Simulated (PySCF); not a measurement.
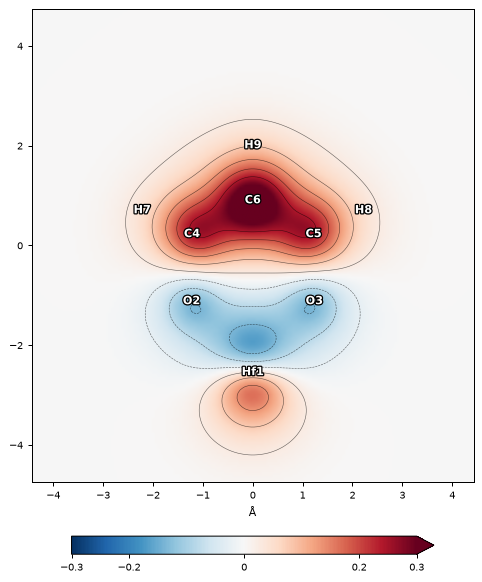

C3H3HfO2 (charge +3). The HOMO on a plane 0.8 Å above the molecular plane (values in Å⁻³ᐟ²; the overall sign is arbitrary).

Core potentials replace the inner electrons of Hf.

Theory: PySCF, RKS PBE0, Hf def2-SVP with ECP60, O def2-SVP, C def2-SVP, H def2-SVP; non-relativistic Hamiltonian with scalar-relativistic core potentials where named; density fitting.

```yaml
atoms:
  - { symbol: Hf, position_ang: [0.0000, 0.0000, -0.5231] }
  - { symbol: O, position_ang: [1.2306, 0.0000, 0.8949] }
  - { symbol: O, position_ang: [-1.2306, 0.0000, 0.8949] }
  - { symbol: C, position_ang: [1.2191, 0.0000, 2.2403] }
  - { symbol: C, position_ang: [-1.2191, 0.0000, 2.2403] }
  - { symbol: C, position_ang: [0.0000, 0.0000, 2.9172] }
  - { symbol: H, position_ang: [2.2184, 0.0000, 2.7170] }
  - { symbol: H, position_ang: [-2.2184, 0.0000, 2.7170] }
  - { symbol: H, position_ang: [0.0000, 0.0000, 4.0204] }
```

> Describe this orbital and give its energy.

It lies mainly on C6 (about 35 %), C4 (about 20 %), C5 (about 20 %), Hf1 (about 10 %), O3 (about 5 %) and O2 (about 5 %); it changes sign across the molecular plane (π type); π-bonding across Hf1–C4, Hf1–C5, C4–C6 and C5–C6. Its energy is −23.71 eV.

The PySCF run behind this (9 atoms in its input) took 20 s on 2 threads of Arm Neoverse V1. The host was shared, so the time is rough.
